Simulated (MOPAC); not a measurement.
**Ga2H6S2 (SMILES [SH+]1[GaH2-][SH+][GaH2-]1): a chain of runs**

Aim: a structure relaxation (singlet Ga2H6S2, PM6), then a geometry optimisation (singlet Ga2H6S2, PM6), then a calculation of the kind “saddle” (singlet Ga2H6S2, PM6), then a saddle-point search (singlet Ga2H6S2, PM6), then vibrational wavenumbers (singlet Ga2H6S2, PM6), then a reaction path (singlet Ga2H6S2, PM6) of Ga2H6S2. 

The calculation is run with MOPAC 23.2.5.

8 further runs of the same task are left out: 5 that didn't finish, 3 set aside as unsound or not needed.

## 1. Starting point

The species is Ga2H6S2 (10 atoms), meant as a singlet with charge 0. As SMILES, `[SH+]1[GaH2-][SH+][GaH2-]1`. Geometry: a rough force-field guess. The run starts from this shape.

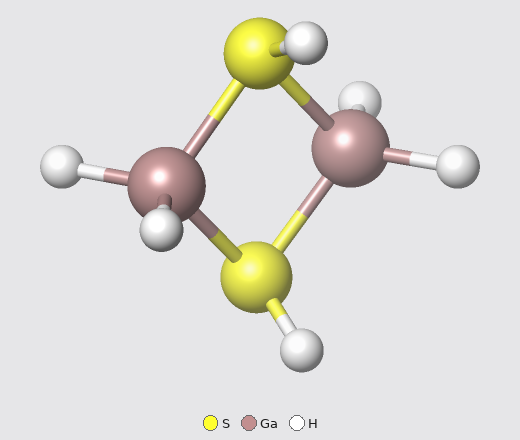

Viewed from a chosen angle; sulfur yellow, gallium pink, hydrogen white.

## 2. A geometry optimisation at PM6 (run 1)

Contents of calc.mop:

```
PM6 GNORM=0.2 CYCLES=200 THREADS=1 AUX(PRECISION=6)
Ga2H6S2, PM6

S     -0.624200 +1     1.111100 +1    -1.030000 +1
Ga     0.690000 +1    -0.602000 +1    -1.175500 +1
S      0.259300 +1    -1.437600 +1     0.835900 +1
Ga    -1.002100 +1     0.325300 +1     0.978100 +1
H      0.072400 +1     2.293300 +1    -0.934500 +1
H      0.218500 +1    -1.600900 +1    -2.329800 +1
H      2.253900 +1    -0.125800 +1    -1.306300 +1
H      1.419700 +1    -1.208700 +1     1.646600 +1
H     -2.605800 +1    -0.139300 +1     1.159800 +1
H     -0.598600 +1     1.333500 +1     2.158700 +1
```

Launch:

```sh
$ mopac calc.mop
```

calc.out, cut to the lines that bear on the results:

```text
MOPAC v23.2.5
PM6 CALCULATION RESULTS
[...]
 *  GNORM      - EXIT WHEN GRADIENT NORM DROPS BELOW 0.200
[...]
           Empirical Formula: H6 S2 Ga2  =    10 atoms
      MOLECULAR POINT GROUP   :   C2v
[...]
 CYCLE:     1 TIME:   0.008 TIME LEFT:  2.00D  GRAD.:   313.258 HEAT: -10.70297
[...]
 CYCLE:    34 TIME:   0.004 TIME LEFT:  2.00D  GRAD.:     0.166 HEAT: -61.89243
[...]
     SCF FIELD WAS ACHIEVED
[...]
          FINAL HEAT OF FORMATION =        -61.89243 KCAL/MOL =    -258.95794 KJ/MOL
          COSMO AREA              =        144.44 SQUARE ANGSTROMS
          COSMO VOLUME            =        139.46 CUBIC ANGSTROMS
          GRADIENT NORM           =          0.16649          =       0.05265 PER ATOM
          IONIZATION POTENTIAL    =          9.205183 EV
          HOMO LUMO ENERGIES (EV) =         -9.205 -0.706
          NO. OF FILLED LEVELS    =         12
          MOLECULAR WEIGHT        =        209.6374         POINT GROUP:  C2v
[...]
                             CARTESIAN COORDINATES
   1    S       -0.607414215     1.078414031    -0.978360183
   2   Ga        0.871578820    -0.703852846    -1.387450956
   3    S        0.276950672    -1.362577659     0.790590013
   4   Ga       -1.204100454     0.418253675     1.198789468
   5    H        0.156381947     2.182318461    -0.845503056
   6    H        0.207318345    -1.639178322    -2.339366660
   7    H        2.286453446    -0.246461807    -1.470640604
   8    H        1.359094648    -1.142231903     1.565080141
   9    H       -2.592263534    -0.122516852     1.144935176
  10    H       -0.681237484     1.355419549     2.231608694
           Empirical Formula: H6 S2 Ga2  =    10 atoms
[...]
              NET ATOMIC CHARGES AND DIPOLE CONTRIBUTIONS
  ATOM NO.   TYPE          CHARGE      No. of ELECS.   s-Pop       p-Pop       d-Pop
    1          S           0.027443        5.9726     1.86161     3.98889     0.12207
    2         Ga          -0.573670        3.5737     1.29528     2.27839
    3          S           0.027351        5.9726     1.86158     3.98899     0.12208
    4         Ga          -0.573654        3.5737     1.29530     2.27836
    5          H           0.175863        0.8241     0.82414
    6          H           0.192125        0.8079     0.80787
    7          H           0.178297        0.8217     0.82170
    8          H           0.175837        0.8242     0.82416
    9          H           0.192143        0.8079     0.80786
   10          H           0.178266        0.8217     0.82173
 DIPOLE           X         Y         Z       TOTAL
 POINT-CHG.     1.326     0.953     0.652     1.758
 HYBRID         0.288     0.206     0.141     0.381
 SUM            1.614     1.159     0.793     2.139
[...]
 * JOB ENDED NORMALLY *
[...]
```

Run time: 0.2 s. Hardware: 1 thread of Arm Neoverse N1, shared host.

The path in brief:

| step | energy from the first frame kept (eV) | largest force (eV/Å) |
| --- | --- | --- |
| 0 | 0.0000 | 8.4296 |
| 2 | -2.0623 | 1.0312 |
| 4 | -2.1436 | 0.9792 |
| 6 | -2.1942 | 0.1941 |
| 8 | -2.2088 | 0.1507 |
| 10 | -2.2167 | 0.1062 |
| 12 | -2.2182 | 0.0305 |
| 14 | -2.2186 | 0.0213 |
| 16 | -2.2187 | 0.0150 |
| 18 | -2.2188 | 0.0130 |
| 20 | -2.2189 | 0.0221 |
| 22 | -2.2191 | 0.0230 |
| 24 | -2.2193 | 0.0378 |
| 26 | -2.2196 | 0.0350 |
| 28 | -2.2196 | 0.0122 |
| 30 | -2.2197 | 0.0063 |
| 32 | -2.2198 | 0.0049 |
| 33 | -2.2198 | 0.0043 |

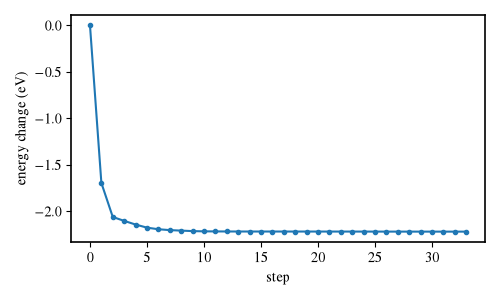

Energy along the run.

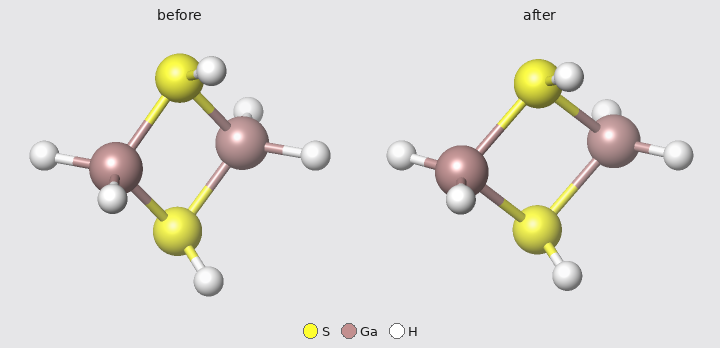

Before and after, at one scale.

After the run. Bond lengths: S1–Ga2 2.352 Å, Ga2–S3 2.352 Å, S1–Ga4 2.352 Å, S3–Ga4 2.352 Å, S1–H5 1.349 Å, Ga2–H6 1.491 Å, Ga2–H7 1.489 Å, S3–H8 1.349 Å, Ga4–H9 1.491 Å, Ga4–H10 1.489 Å. Some angles: S1–Ga2–S3 83.8°, Ga2–S1–Ga4 96.2°, Ga2–S3–Ga4 96.2°, S1–Ga4–S3 83.8°, S1–Ga2–H6 107.8°, S1–Ga2–H7 112.0°, S3–Ga2–H6 107.6°, S3–Ga2–H7 112.2°, Ga2–S1–H5 106.3°, Ga4–S1–H5 106.4°.

## 3. Base: a structure relaxation at PM6 (run 2)

Contents of input.mop:

```
PM6 GNORM=0.2 SINGLET CYCLES=200 THREADS=1 AUX(PRECISION=6)
Ga2H6S2 charge 0

S     -0.624200 1     1.111100 1    -1.030000 1
Ga     0.690000 1    -0.602000 1    -1.175500 1
S      0.259300 1    -1.437600 1     0.835900 1
Ga    -1.002100 1     0.325300 1     0.978100 1
H      1.727722 1    -0.403906 1    -1.162317 1
H      0.218500 1    -1.600900 1    -2.329800 1
H      2.253900 1    -0.125800 1    -1.306300 1
H      1.419700 1    -1.208700 1     1.646600 1
H     -2.605800 1    -0.139300 1     1.159800 1
H     -0.598600 1     1.333500 1     2.158700 1
```

Launch:

```sh
$ mopac input.mop
```

input.out:

```text
MOPAC v23.2.5
PM6 CALCULATION RESULTS

 *  PM6        - The PM6 Hamiltonian to be used
 *  SINGLET    - SPIN STATE DEFINED AS A SINGLET
 *  THREADS=1  - MULTI-THREADING NOT USED
 *  CYCLES=    - DO A MAXIMUM OF 200 STEPS
 *  GNORM      - EXIT WHEN GRADIENT NORM DROPS BELOW 0.200
 *  AUX        - OUTPUT AUXILIARY INFORMATION
PM6 GNORM=0.2 SINGLET CYCLES=200 THREADS=1 AUX(PRECISION=6)
 Ga2H6S2 charge 0

   ATOM   CHEMICAL          X               Y               Z
  NUMBER   SYMBOL      (ANGSTROMS)     (ANGSTROMS)     (ANGSTROMS)

     1       S         -0.62420000  *   1.11110000  *  -1.03000000  *
     2      Ga          0.69000000  *  -0.60200000  *  -1.17550000  *
     3       S          0.25930000  *  -1.43760000  *   0.83590000  *
     4      Ga         -1.00210000  *   0.32530000  *   0.97810000  *
     5       H          1.72772200  *  -0.40390600  *  -1.16231700  *
     6       H          0.21850000  *  -1.60090000  *  -2.32980000  *
     7       H          2.25390000  *  -0.12580000  *  -1.30630000  *
     8       H          1.41970000  *  -1.20870000  *   1.64660000  *
     9       H         -2.60580000  *  -0.13930000  *   1.15980000  *
    10       H         -0.59860000  *   1.33350000  *   2.15870000  *

          CARTESIAN COORDINATES

    NO.       ATOM           X           Y           Z

     1         S         -0.6242      1.1111     -1.0300
     2        Ga          0.6900     -0.6020     -1.1755
     3         S          0.2593     -1.4376      0.8359
     4        Ga         -1.0021      0.3253      0.9781
     5         H          1.7277     -0.4039     -1.1623
     6         H          0.2185     -1.6009     -2.3298
     7         H          2.2539     -0.1258     -1.3063
     8         H          1.4197     -1.2087      1.6466
     9         H         -2.6058     -0.1393      1.1598
    10         H         -0.5986      1.3335      2.1587

           Empirical Formula: H6 S2 Ga2  =    10 atoms

      MOLECULAR POINT GROUP   :   C1

 SINGLET STATE CALCULATION

      RHF CALCULATION, NO. OF DOUBLY OCCUPIED LEVELS = 12

          Geometry optimization using EF

          DIAGONAL MATRIX USED AS START HESSIAN

 CYCLE:     1 TIME:   0.008 TIME LEFT:  2.00D  GRAD.:   759.552 HEAT:  178.2898
 CYCLE:     2 TIME:   0.004 TIME LEFT:  2.00D  GRAD.:   471.640 HEAT:  81.81722
 CYCLE:     3 TIME:   0.008 TIME LEFT:  2.00D  GRAD.:   279.645 HEAT:  13.08552
 CYCLE:     4 TIME:   0.004 TIME LEFT:  2.00D  GRAD.:   173.414 HEAT: -11.83115
 CYCLE:     5 TIME:   0.004 TIME LEFT:  2.00D  GRAD.:   121.547 HEAT: -25.77110
 CYCLE:     6 TIME:   0.004 TIME LEFT:  2.00D  GRAD.:   174.201 HEAT: -28.76834
 CYCLE:     7 TIME:   0.004 TIME LEFT:  2.00D  GRAD.:    52.234 HEAT: -36.81093
 CYCLE:     8 TIME:   0.008 TIME LEFT:  2.00D  GRAD.:    85.940 HEAT: -37.88314
 CYCLE:     9 TIME:   0.004 TIME LEFT:  2.00D  GRAD.:    51.589 HEAT: -42.18580
 CYCLE:    10 TIME:   0.004 TIME LEFT:  2.00D  GRAD.:    31.072 HEAT: -44.26105
 CYCLE:    11 TIME:   0.004 TIME LEFT:  2.00D  GRAD.:    30.060 HEAT: -46.71080
 CYCLE:    12 TIME:   0.004 TIME LEFT:  2.00D  GRAD.:    37.191 HEAT: -48.36687
 CYCLE:    13 TIME:   0.004 TIME LEFT:  2.00D  GRAD.:    28.093 HEAT: -49.61626
 CYCLE:    14 TIME:   0.008 TIME LEFT:  2.00D  GRAD.:    20.325 HEAT: -50.71598
 CYCLE:    15 TIME:   0.004 TIME LEFT:  2.00D  GRAD.:    16.193 HEAT: -51.26042
 CYCLE:    16 TIME:   0.004 TIME LEFT:  2.00D  GRAD.:    17.489 HEAT: -51.66047
 CYCLE:    17 TIME:   0.004 TIME LEFT:  2.00D  GRAD.:    13.815 HEAT: -52.09939
 CYCLE:    18 TIME:   0.004 TIME LEFT:  2.00D  GRAD.:    11.614 HEAT: -52.31110
 CYCLE:    19 TIME:   0.004 TIME LEFT:  2.00D  GRAD.:    13.151 HEAT: -52.67343
 CYCLE:    20 TIME:   0.004 TIME LEFT:  2.00D  GRAD.:    18.504 HEAT: -53.13198
 CYCLE:    21 TIME:   0.008 TIME LEFT:  2.00D  GRAD.:    19.957 HEAT: -53.82467
 CYCLE:    22 TIME:   0.004 TIME LEFT:  2.00D  GRAD.:    20.856 HEAT: -54.49880
 CYCLE:    23 TIME:   0.004 TIME LEFT:  2.00D  GRAD.:    12.254 HEAT: -54.82264
 CYCLE:    24 TIME:   0.004 TIME LEFT:  2.00D  GRAD.:    15.057 HEAT: -55.36738
 CYCLE:    25 TIME:   0.004 TIME LEFT:  2.00D  GRAD.:    12.484 HEAT: -55.76029
 CYCLE:    26 TIME:   0.008 TIME LEFT:  2.00D  GRAD.:    10.125 HEAT: -56.00532
 CYCLE:    27 TIME:   0.004 TIME LEFT:  2.00D  GRAD.:    10.961 HEAT: -56.16292
 CYCLE:    28 TIME:   0.004 TIME LEFT:  2.00D  GRAD.:     7.766 HEAT: -56.32369
 CYCLE:    29 TIME:   0.004 TIME LEFT:  2.00D  GRAD.:     7.462 HEAT: -56.42705
 CYCLE:    30 TIME:   0.004 TIME LEFT:  2.00D  GRAD.:     3.194 HEAT: -56.46436
 CYCLE:    31 TIME:   0.004 TIME LEFT:  2.00D  GRAD.:     3.172 HEAT: -56.49041
 CYCLE:    32 TIME:   0.004 TIME LEFT:  2.00D  GRAD.:     3.234 HEAT: -56.53022
 CYCLE:    33 TIME:   0.004 TIME LEFT:  2.00D  GRAD.:     1.722 HEAT: -56.54580
 CYCLE:    34 TIME:   0.004 TIME LEFT:  2.00D  GRAD.:     1.194 HEAT: -56.55024
 CYCLE:    35 TIME:   0.004 TIME LEFT:  2.00D  GRAD.:     1.148 HEAT: -56.55266
 CYCLE:    36 TIME:   0.008 TIME LEFT:  2.00D  GRAD.:     1.144 HEAT: -56.55510
 CYCLE:    37 TIME:   0.004 TIME LEFT:  2.00D  GRAD.:     0.710 HEAT: -56.55742
 CYCLE:    38 TIME:   0.004 TIME LEFT:  2.00D  GRAD.:     0.514 HEAT: -56.55796
 CYCLE:    39 TIME:   0.004 TIME LEFT:  2.00D  GRAD.:     0.573 HEAT: -56.55868
 CYCLE:    40 TIME:   0.004 TIME LEFT:  2.00D  GRAD.:     0.729 HEAT: -56.55942
 CYCLE:    41 TIME:   0.004 TIME LEFT:  2.00D  GRAD.:     0.992 HEAT: -56.56144
 CYCLE:    42 TIME:   0.004 TIME LEFT:  2.00D  GRAD.:     0.705 HEAT: -56.56258
 CYCLE:    43 TIME:   0.008 TIME LEFT:  2.00D  GRAD.:     1.034 HEAT: -56.56428
 CYCLE:    44 TIME:   0.004 TIME LEFT:  2.00D  GRAD.:     0.707 HEAT: -56.56501
 CYCLE:    45 TIME:   0.004 TIME LEFT:  2.00D  GRAD.:     0.609 HEAT: -56.56691
 CYCLE:    46 TIME:   0.004 TIME LEFT:  2.00D  GRAD.:     0.907 HEAT: -56.56902
 CYCLE:    47 TIME:   0.004 TIME LEFT:  2.00D  GRAD.:     0.961 HEAT: -56.57082
 CYCLE:    48 TIME:   0.004 TIME LEFT:  2.00D  GRAD.:     0.717 HEAT: -56.57266
 CYCLE:    49 TIME:   0.004 TIME LEFT:  2.00D  GRAD.:     0.572 HEAT: -56.57354
 CYCLE:    50 TIME:   0.004 TIME LEFT:  2.00D  GRAD.:     0.837 HEAT: -56.57547
 CYCLE:    51 TIME:   0.008 TIME LEFT:  2.00D  GRAD.:     0.984 HEAT: -56.57694
 CYCLE:    52 TIME:   0.004 TIME LEFT:  2.00D  GRAD.:     1.171 HEAT: -56.58145
 CYCLE:    53 TIME:   0.004 TIME LEFT:  2.00D  GRAD.:     0.910 HEAT: -56.58376
 CYCLE:    54 TIME:   0.004 TIME LEFT:  2.00D  GRAD.:     2.611 HEAT: -56.58604
 CYCLE:    55 TIME:   0.004 TIME LEFT:  2.00D  GRAD.:     1.143 HEAT: -56.58741
 CYCLE:    56 TIME:   0.004 TIME LEFT:  2.00D  GRAD.:     0.393 HEAT: -56.58802
 CYCLE:    57 TIME:   0.004 TIME LEFT:  2.00D  GRAD.:     0.592 HEAT: -56.58830
 CYCLE:    58 TIME:   0.004 TIME LEFT:  2.00D  GRAD.:     0.684 HEAT: -56.58873
 CYCLE:    59 TIME:   0.008 TIME LEFT:  2.00D  GRAD.:     0.308 HEAT: -56.58923
 CYCLE:    60 TIME:   0.004 TIME LEFT:  2.00D  GRAD.:     0.350 HEAT: -56.58936
 CYCLE:    61 TIME:   0.004 TIME LEFT:  2.00D  GRAD.:     0.117 HEAT: -56.58941

     GRADIENT =  0.11684 IS LESS THAN CUTOFF =  0.20000

 -------------------------------------------------------------------------------
 PM6 GNORM=0.2 SINGLET CYCLES=200 THREADS=1 AUX(PRECISION=6)
 Ga2H6S2 charge 0

     GEOMETRY OPTIMISED USING EIGENVECTOR FOLLOWING (EF).
     SCF FIELD WAS ACHIEVED

                              PM6 CALCULATION

          FINAL HEAT OF FORMATION =        -56.58941 KCAL/MOL =    -236.77010 KJ/MOL

          COSMO AREA              =        163.16 SQUARE ANGSTROMS
          COSMO VOLUME            =        153.29 CUBIC ANGSTROMS

          GRADIENT NORM           =          0.11684          =       0.03695 PER ATOM
          IONIZATION POTENTIAL    =          9.193290 EV
          HOMO LUMO ENERGIES (EV) =         -9.193 -1.282
          NO. OF FILLED LEVELS    =         12
          MOLECULAR WEIGHT        =        209.6374         POINT GROUP:  C1

          MOLECULAR DIMENSIONS (Angstroms)

            Atom       Atom       Distance
            H     9    H     5     7.48545
            H    10    H     6     4.92033
            H     8    S     1     3.72303

          SCF CALCULATIONS        =         62

          WALL-CLOCK TIME         =      0.289 SECONDS
          COMPUTATION TIME        =      0.292 SECONDS

   ATOM   CHEMICAL          X               Y               Z
  NUMBER   SYMBOL      (ANGSTROMS)     (ANGSTROMS)     (ANGSTROMS)

     1       S         -0.89107109  *   0.89977718  *  -1.05142379  *
     2      Ga          0.37507023  *  -0.82202425  *  -1.46869451  *
     3       S          0.08023003  *  -1.47929019  *   0.73735883  *
     4      Ga         -1.11275970  *   0.53495995  *   1.25752527  *
     5       H          4.62047336  *   0.11560726  *  -0.69939002  *
     6       H          1.12351782  *  -1.50835567  *  -2.54373358  *
     7       H          4.16934370  *   0.72864302  *  -0.76165697  *
     8       H          1.28478114  *  -1.54489484  *   1.34393486  *
     9       H         -2.50452740  *   0.12656658  *   1.59544122  *
    10       H         -0.22305912  *   1.45051091  *   2.02321242  *

                             CARTESIAN COORDINATES

   1    S       -0.891071090     0.899777183    -1.051423787
   2   Ga        0.375070227    -0.822024252    -1.468694511
   3    S        0.080230027    -1.479290193     0.737358827
   4   Ga       -1.112759705     0.534959952     1.257525265
   5    H        4.620473360     0.115607258    -0.699390018
   6    H        1.123517824    -1.508355672    -2.543733584
   7    H        4.169343698     0.728643015    -0.761656975
   8    H        1.284781143    -1.544894842     1.343934856
   9    H       -2.504527399     0.126566578     1.595441218
  10    H       -0.223059120     1.450510913     2.023212421

           Empirical Formula: H6 S2 Ga2  =    10 atoms

      MOLECULAR POINT GROUP   :   C1

                  EIGENVALUES
 -29.92866 -27.32943 -18.61258 -17.55863 -15.31820 -14.61663 -12.90526 -11.81339
 -11.58736 -10.88027  -9.38873  -9.19329  -1.28216  -0.83440  -0.45881  -0.16744
   0.20252   0.69336   1.28794   1.34509   1.39643   1.64546   1.68290   1.76970
   1.81124   1.81357   2.01064   2.85586   3.77649   4.13947   5.02516   6.72386

              NET ATOMIC CHARGES AND DIPOLE CONTRIBUTIONS

  ATOM NO.   TYPE          CHARGE      No. of ELECS.   s-Pop       p-Pop       d-Pop
    1          S          -0.164743        6.1647     1.92894     4.16894     0.06687
    2         Ga           0.002193        2.9978     1.32416     1.67364
    3          S          -0.086142        6.0861     1.86735     4.09943     0.11937
    4         Ga          -0.463222        3.4632     1.29475     2.16847
    5          H          -0.002533        1.0025     1.00253
    6          H           0.175023        0.8250     0.82498
    7          H           0.002661        0.9973     0.99734
    8          H           0.189884        0.8101     0.81012
    9          H           0.176666        0.8233     0.82333
   10          H           0.170214        0.8298     0.82979
 DIPOLE           X         Y         Z       TOTAL
 POINT-CHG.     2.957    -2.675    -0.192     3.992
 HYBRID        -0.188     0.377     0.185     0.460
 SUM            2.770    -2.298    -0.008     3.599

          ATOMIC ORBITAL ELECTRON POPULATIONS

     Atom    s        px        py        pz      x^2-y^2     xz        z^2       yz        xy
    1  S   1.92894   1.51475   1.31884   1.33535   0.01448   0.00479   0.02020   0.00839   0.01900
    2 Ga   1.32416   0.46861   0.54547   0.65956
    3  S   1.86735   1.19694   1.66046   1.24202   0.04776   0.04351   0.01821   0.00592   0.00397
    4 Ga   1.29475   0.92226   0.58035   0.66587
    5  H   1.00253
    6  H   0.82498
    7  H   0.99734
    8  H   0.81012
    9  H   0.82333
   10  H   0.82979

 *                    *
 * JOB ENDED NORMALLY *
 *                    *

 TOTAL JOB TIME:             0.29 SECONDS

 == MOPAC DONE ==
```

Run time: 0.32 s. Hardware: 1 thread of Arm Neoverse N1, shared host.

Step by step:

| step | energy from the first frame kept (eV) | largest force (eV/Å) |
| --- | --- | --- |
| 0 | 0.0000 | 23.0079 |
| 3 | -8.2444 | 5.6511 |
| 6 | -9.3276 | 1.1784 |
| 9 | -9.6507 | 0.7387 |
| 12 | -9.8829 | 0.5956 |
| 15 | -9.9716 | 0.3524 |
| 18 | -10.0155 | 0.2512 |
| 21 | -10.0947 | 0.4249 |
| 24 | -10.1494 | 0.2835 |
| 27 | -10.1738 | 0.1667 |
| 30 | -10.1810 | 0.0756 |
| 33 | -10.1836 | 0.0223 |
| 36 | -10.1839 | 0.0196 |
| 39 | -10.1840 | 0.0152 |
| 42 | -10.1842 | 0.0271 |
| 45 | -10.1844 | 0.0241 |
| 48 | -10.1846 | 0.0159 |
| 51 | -10.1850 | 0.0247 |
| 54 | -10.1852 | 0.0307 |
| 57 | -10.1853 | 0.0192 |
| 60 | -10.1853 | 0.0033 |

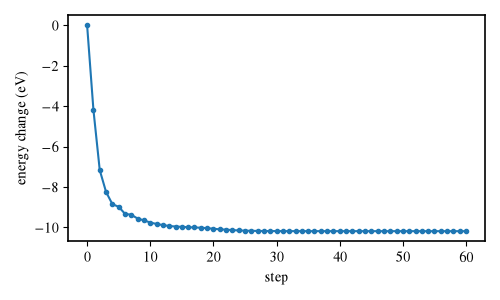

Energy along the run.

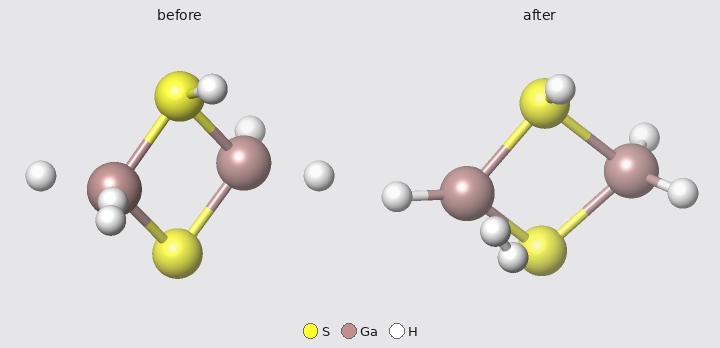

Before and after, at one scale.

After the run. Bond lengths: S1–Ga2 2.178 Å, Ga2–S3 2.321 Å, S1–Ga4 2.348 Å, S3–Ga4 2.398 Å, Ga2–H6 1.479 Å, S3–H8 1.350 Å, Ga4–H9 1.489 Å, Ga4–H10 1.489 Å, H5–H7 0.764 Å. Some angles: S1–Ga2–S3 88.2°, Ga2–S1–Ga4 96.9°, Ga2–S3–Ga4 91.8°, S1–Ga4–S3 82.5°, S1–Ga2–H6 143.2°, S3–Ga2–H6 128.6°, Ga2–S3–H8 109.1°, Ga4–S3–H8 112.8°, S1–Ga4–H9 110.7°, S1–Ga4–H10 110.7°.

## 4. A calculation of the kind “saddle” at PM6 (run 3)

Contents of job.mop:

```
PM6 SADDLE XYZ AUX(PRECISION=6) T=10M THREADS=1
Ga2H6S2, PM6

S     -0.607414     1.078414    -0.978360
Ga     0.871579    -0.703853    -1.387451
S      0.276951    -1.362578     0.790590
Ga    -1.204100     0.418254     1.198789
H      0.156382     2.182318    -0.845503
H      0.207318    -1.639178    -2.339367
H      2.286453    -0.246462    -1.470641
H      1.359095    -1.142232     1.565080
H     -2.592264    -0.122517     1.144935
H     -0.681237     1.355420     2.231609

S     -0.891071     0.899777    -1.051424
Ga     0.375070    -0.822024    -1.468695
S      0.080230    -1.479290     0.737359
Ga    -1.112760     0.534960     1.257525
H      4.620473     0.115607    -0.699390
H      1.123518    -1.508356    -2.543734
H      4.169344     0.728643    -0.761657
H      1.284781    -1.544895     1.343935
H     -2.504527     0.126567     1.595441
H     -0.223059     1.450511     2.023212
```

Launch:

```sh
$ mopac job.mop
```

job.out, cut to the lines that bear on the results:

```text
MOPAC v23.2.5
PM6 CALCULATION RESULTS
[...]
           Empirical Formula: H6 S2 Ga2  =    10 atoms
      MOLECULAR POINT GROUP   :   C2v
[...]
 GRADIENT NORM       0.116897
[...]
 GRADIENT NORM       3.115068
[...]
 GRADIENT NORM      19.875207
[...]
     SCF FIELD WAS ACHIEVED
[...]
          FINAL HEAT OF FORMATION =        -13.67046 KCAL/MOL =     -57.19721 KJ/MOL
          COSMO AREA              =        143.01 SQUARE ANGSTROMS
          COSMO VOLUME            =        139.38 CUBIC ANGSTROMS
          GRADIENT NORM           =          5.80018          =       1.83418 PER ATOM
          IONIZATION POTENTIAL    =          9.252311 EV
          HOMO LUMO ENERGIES (EV) =         -9.252 -0.984
          NO. OF FILLED LEVELS    =         12
          MOLECULAR WEIGHT        =        209.6374         POINT GROUP:  C1
[...]
              NET ATOMIC CHARGES AND DIPOLE CONTRIBUTIONS
  ATOM NO.   TYPE          CHARGE      No. of ELECS.   s-Pop       p-Pop       d-Pop
    1          S          -0.342589        6.3426     1.93170     4.31742     0.09347
    2         Ga          -0.365972        3.3660     1.27316     2.09281
    3          S           0.008963        5.9910     1.86423     4.00363     0.12318
    4         Ga          -0.478887        3.4789     1.29240     2.18649
    5          H           0.372142        0.6279     0.62786
    6          H           0.215007        0.7850     0.78499
    7          H           0.064292        0.9357     0.93571
    8          H           0.176376        0.8236     0.82362
    9          H           0.181834        0.8182     0.81817
   10          H           0.168834        0.8312     0.83117
 DIPOLE           X         Y         Z       TOTAL
 POINT-CHG.     3.448    -2.564     0.913     4.393
 HYBRID        -0.279     0.760     0.036     0.811
 SUM            3.169    -1.803     0.949     3.768
[...]
 * JOB ENDED NORMALLY *
[...]
```

Wall time 7.2 s (1 thread of Arm Neoverse N1, shared host).

(Part 1 of 2 ends here.)
